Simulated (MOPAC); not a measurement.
**AM1 run of SiHSeCl3 (SMILES Cl[Si](Cl)(Cl)[SeH])**

What is the adiabatic ionisation energy of SiHSeCl3 at AM1? 

The results are computed with MOPAC 23.2.5.

6 further runs of the same task are left out: 6 set aside as unsound or not needed.

## 1. The structure to begin with

SiHSeCl3 has 6 atoms, charge 0, and is taken as a singlet. As SMILES, `Cl[Si](Cl)(Cl)[SeH]`. All atoms were displaced at random from a relaxed shape. The run starts from this shape.

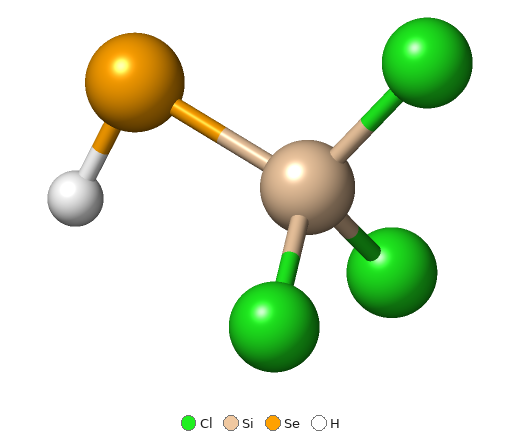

The structure, seen from a chosen angle (chlorine green, silicon light orange, selenium orange, hydrogen white).

## 2. A geometry optimisation at AM1

Input file mol.mop:

```
am1 cycles=300 ef precise gnorm=0.05 gradients disp aux(precision=6) threads=1
Cl3HSeSi

Cl    -0.782716    -0.991772     1.720866
Si     0.231106    -0.411506     0.037362
Cl     2.110686    -1.129538     0.129352
Cl    -0.748171    -1.291358    -1.530556
Se     0.370604     1.812635    -0.199857
H     -1.101858     1.939013    -0.210633
```

Launch:

```bash
$ mopac mol.mop
```

mol.out:

```text
MOPAC v23.2.5
AM1 CALCULATION RESULTS
[...]
 *  GNORM      - EXIT WHEN GRADIENT NORM DROPS BELOW 0.050
[...]
           Empirical Formula: H Cl3 Si Se  =     6 atoms
      MOLECULAR POINT GROUP   :   C1
[...]
 CYCLE:     1 TIME:   0.004 TIME LEFT:  2.00D  GRAD.:    67.569 HEAT: -109.0742
[...]
 CYCLE:    22 TIME:   0.000 TIME LEFT:  2.00D  GRAD.:     0.043 HEAT: -113.9387
[...]
     SCF FIELD WAS ACHIEVED
[...]
                              SUM =       -113.93870 KCAL/MOL = FINAL HEAT OF FORMATION
          TOTAL ENERGY            =      -1368.54560 EV
          ELECTRONIC ENERGY       =      -3214.70724 EV
          CORE-CORE REPULSION     =       1846.16164 EV
          COSMO AREA              =        155.73 SQUARE ANGSTROMS
          COSMO VOLUME            =        155.64 CUBIC ANGSTROMS
          GRADIENT NORM           =          0.04299          =       0.01755 PER ATOM
          IONIZATION POTENTIAL    =          8.871234 EV
          HOMO LUMO ENERGIES (EV) =         -8.871 -2.733
          NO. OF FILLED LEVELS    =         16
          MOLECULAR WEIGHT        =        214.4124         POINT GROUP:  Cs
[...]
                             CARTESIAN COORDINATES
   1   Cl       -0.787380001    -0.965401311     1.747662401
   2   Si        0.225937954    -0.529324298     0.043279048
   3   Cl        2.149727838    -1.157227213     0.127746771
   4   Cl       -0.751803255    -1.294683973    -1.563171138
   5   Se        0.349145392     1.875646202    -0.195344372
   6    H       -1.066993643     2.030778651    -0.237778697
           Empirical Formula: H Cl3 Si Se  =     6 atoms
      MOLECULAR POINT GROUP   :   Cs
[...]
              NET ATOMIC CHARGES AND DIPOLE CONTRIBUTIONS
  ATOM NO.   TYPE          CHARGE      No. of ELECS.   s-Pop       p-Pop
    1         Cl          -0.253418        7.2534     1.97969     5.27373
    2         Si           0.863310        3.1367     0.87126     2.26543
    3         Cl          -0.235883        7.2359     1.97932     5.25656
    4         Cl          -0.253505        7.2535     1.97969     5.27382
    5         Se          -0.132822        6.1328     1.97431     4.15851
    6          H           0.012318        0.9877     0.98768
 DIPOLE           X         Y         Z       TOTAL
 POINT-CHG.     0.089     0.791    -0.079     0.800
 HYBRID        -0.746    -0.576     0.043     0.943
 SUM           -0.657     0.216    -0.035     0.692
[...]
 * JOB ENDED NORMALLY *
[...]
```

Run time: 0.08 s. Hardware: 1 thread of Arm Neoverse V2, shared host.

Step by step:

| step | energy from the first frame kept (eV) | largest force (eV/Å) |
| --- | --- | --- |
| 0 | 0.0000 | 2.0899 |
| 1 | -0.1826 | 0.4778 |
| 2 | -0.1941 | 0.4028 |
| 3 | -0.2035 | 0.1703 |
| 4 | -0.2065 | 0.1264 |
| 5 | -0.2079 | 0.1049 |
| 6 | -0.2097 | 0.0941 |
| 7 | -0.2101 | 0.0537 |
| 8 | -0.2104 | 0.0277 |
| 9 | -0.2105 | 0.0265 |
| 10 | -0.2107 | 0.0327 |
| 11 | -0.2107 | 0.0234 |
| 12 | -0.2108 | 0.0295 |
| 13 | -0.2108 | 0.0187 |
| 14 | -0.2109 | 0.0105 |
| 15 | -0.2109 | 0.0091 |
| 16 | -0.2109 | 0.0065 |
| 17 | -0.2109 | 0.0064 |
| 18 | -0.2109 | 0.0084 |
| 19 | -0.2109 | 0.0074 |
| 20 | -0.2109 | 0.0017 |
| 21 | -0.2109 | 0.0011 |

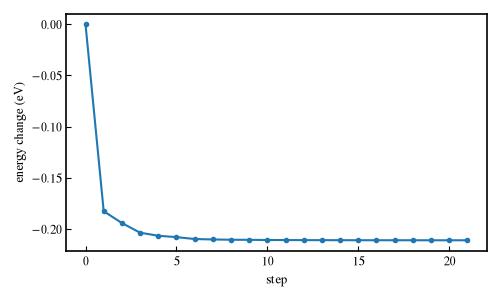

Energy along the run.

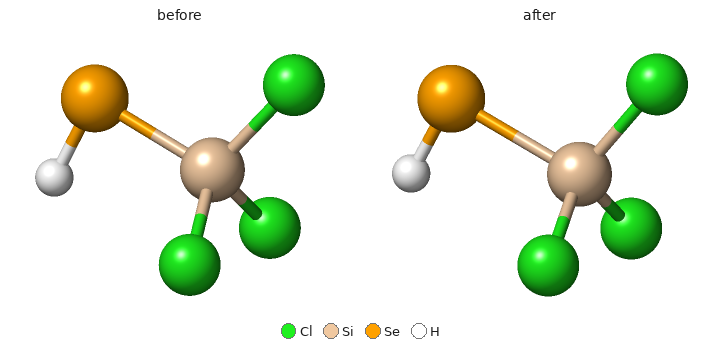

Before and after, at one scale.

After the run. Bond lengths: Cl1–Si2 2.030 Å, Si2–Cl3 2.025 Å, Si2–Cl4 2.030 Å, Si2–Se5 2.420 Å, Se5–H6 1.425 Å. Angles: Cl1–Si2–Cl3 111.9°, Cl1–Si2–Cl4 110.1°, Cl1–Si2–Se5 108.8°, Cl3–Si2–Cl4 111.9°, Cl3–Si2–Se5 105.3°, Cl4–Si2–Se5 108.7°, Si2–Se5–H6 93.5°.

## 3. The doublet cation: a geometry optimisation at AM1

Input file cl3hsesi.mop:

```
DOUBLET DISP UHF GNORM=0.05 CHARGE=1 CYCLES=300 AM1 AUX(PRECISION=6) THREADS=1
Cl3HSeSi

Cl    -0.787380 +1    -0.965401 +1     1.747662 +1
Si     0.225938 +1    -0.529324 +1     0.043279 +1
Cl     2.149728 +1    -1.157227 +1     0.127747 +1
Cl    -0.751803 +1    -1.294684 +1    -1.563171 +1
Se     0.349145 +1     1.875646 +1    -0.195344 +1
H     -1.066994 +1     2.030779 +1    -0.237779 +1
```

Launch:

```bash
$ mopac cl3hsesi.mop
```

cl3hsesi.out:

```text
MOPAC v23.2.5
AM1 CALCULATION RESULTS
[...]
 *  GNORM      - EXIT WHEN GRADIENT NORM DROPS BELOW 0.050
[...]
           Empirical Formula: H Cl3 Si Se  =     6 atoms
      MOLECULAR POINT GROUP   :   Cs
[...]
 CYCLE:     1 TIME:   0.004 TIME LEFT:  2.00D  GRAD.:    50.080 HEAT:  84.97414
[...]
 CYCLE:    26 TIME:   0.004 TIME LEFT:  2.00D  GRAD.:     0.046 HEAT:  82.21368
[...]
     SCF FIELD WAS ACHIEVED
[...]
                              SUM =         82.21368 KCAL/MOL = FINAL HEAT OF FORMATION
          TOTAL ENERGY            =      -1360.03963 EV
          ELECTRONIC ENERGY       =      -3202.97006 EV
          CORE-CORE REPULSION     =       1842.93043 EV
          COSMO AREA              =        155.81 SQUARE ANGSTROMS
          COSMO VOLUME            =        156.06 CUBIC ANGSTROMS
          GRADIENT NORM           =          0.04641          =       0.01895 PER ATOM
          IONIZATION POTENTIAL    =         14.354760 EV
          ALPHA SOMO LUMO (EV)    =        -14.806 -7.294
          BETA  SOMO LUMO (EV)    =        -14.355 -8.134
          NO. OF ALPHA ELECTRONS  =         16
          NO. OF BETA  ELECTRONS  =         15
          MOLECULAR WEIGHT        =        214.4124         POINT GROUP:  C1
[...]
                             CARTESIAN COORDINATES
   1   Cl       -0.784481102    -0.912333860     1.775145401
   2   Si        0.220079667    -0.652025614     0.055107908
   3   Cl        2.166356295    -1.143393557     0.126461793
   4   Cl       -0.747192678    -1.249853890    -1.600859714
   5   Se        0.333760450     1.878566652    -0.196176417
   6    H       -1.043056056     1.989981936    -0.224704590
           Empirical Formula: H Cl3 Si Se  =     6 atoms
      MOLECULAR POINT GROUP   :   C1
[...]
              NET ATOMIC CHARGES AND DIPOLE CONTRIBUTIONS
  ATOM NO.   TYPE          CHARGE      No. of ELECS.   s-Pop       p-Pop
    1         Cl          -0.166961        7.1670     1.98025     5.18671
    2         Si           0.698744        3.3013     0.90589     2.39537
    3         Cl          -0.165681        7.1657     1.98016     5.18552
    4         Cl          -0.166884        7.1669     1.98025     5.18664
    5         Se           0.931913        5.0681     1.96648     3.10160
    6          H          -0.131130        1.1311     1.13113
 DIPOLE           X         Y         Z       TOTAL
 POINT-CHG.     1.184     7.278    -0.714     7.408
 HYBRID        -0.946    -0.757     0.064     1.213
 SUM            0.239     6.521    -0.650     6.558
[...]
                    (S**2)  =    0.862619
[...]
 * JOB ENDED NORMALLY *
[...]
```

Wall time 0.1 s (1 thread of Arm Neoverse V2, shared host).

The path in brief:

| step | energy from the first frame kept (eV) | largest force (eV/Å) |
| --- | --- | --- |
| 0 | 0.0000 | 1.6285 |
| 2 | -0.1040 | 0.3967 |
| 4 | -0.1156 | 0.1119 |
| 6 | -0.1191 | 0.0809 |
| 8 | -0.1194 | 0.0306 |
| 10 | -0.1195 | 0.0243 |
| 12 | -0.1196 | 0.0105 |
| 14 | -0.1197 | 0.0049 |
| 16 | -0.1197 | 0.0056 |
| 18 | -0.1197 | 0.0052 |
| 20 | -0.1197 | 0.0042 |
| 22 | -0.1197 | 0.0022 |
| 24 | -0.1197 | 0.0019 |
| 25 | -0.1197 | 0.0013 |

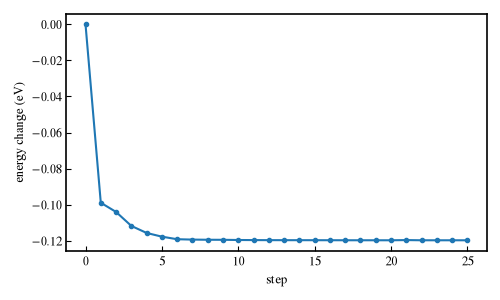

Energy along the run.

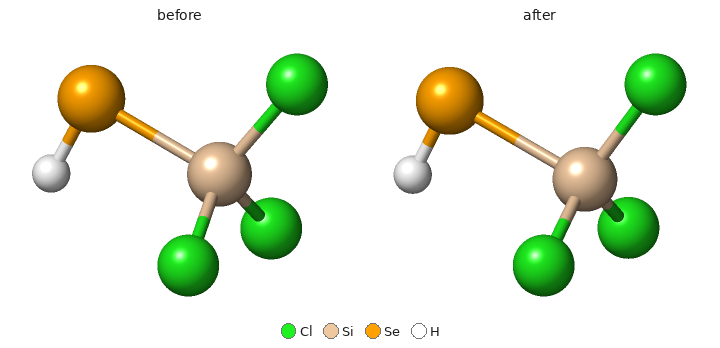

Before and after, at one scale.

After the run. Bond lengths: Cl1–Si2 2.009 Å, Si2–Cl3 2.009 Å, Si2–Cl4 2.009 Å, Si2–Se5 2.546 Å, Se5–H6 1.382 Å. Angles: Cl1–Si2–Cl3 115.0°, Cl1–Si2–Cl4 115.2°, Cl1–Si2–Se5 103.6°, Cl3–Si2–Cl4 115.0°, Cl3–Si2–Se5 101.7°, Cl4–Si2–Se5 103.6°, Si2–Se5–H6 92.2°.

## 4. Summary of results

At AM1:

| quantity | value |
| --- | --- |
| run 1, AM1: total energy at the end | -50.29312 Eh |
| run 1, AM1: dipole moment | 0.69 D |
| run 1, AM1: HOMO energy | -8.87 eV |
| run 1, AM1: LUMO energy | -2.73 eV |
| run 1, AM1: HOMO–LUMO gap | 6.14 eV |
| run 1, AM1: heat of formation | -113.9 kcal/mol |
| doublet cation: total energy at the end | -49.98053 Eh |
| doublet cation: HOMO energy (over α and β) | -14.36 eV |
| doublet cation: LUMO energy (over α and β) | -8.13 eV |
| doublet cation: heat of formation | 82.2 kcal/mol |
| doublet cation: ⟨S²⟩ | 0.863 |
| adiabatic ionisation energy (to the doublet cation, no zero-point term) | 8.506 eV |

The adiabatic ionisation energy (to the doublet cation, no zero-point term) is 8.51 eV (196 kcal/mol). The optimisation (run 1, AM1) took 21 steps and changed the energy by -0.211 eV. ⟨S²⟩ (doublet cation) is 0.86 where a pure doublet has 0.75: the reference is spin-contaminated. The optimisation (doublet cation) took 25 steps and changed the energy by -0.120 eV.
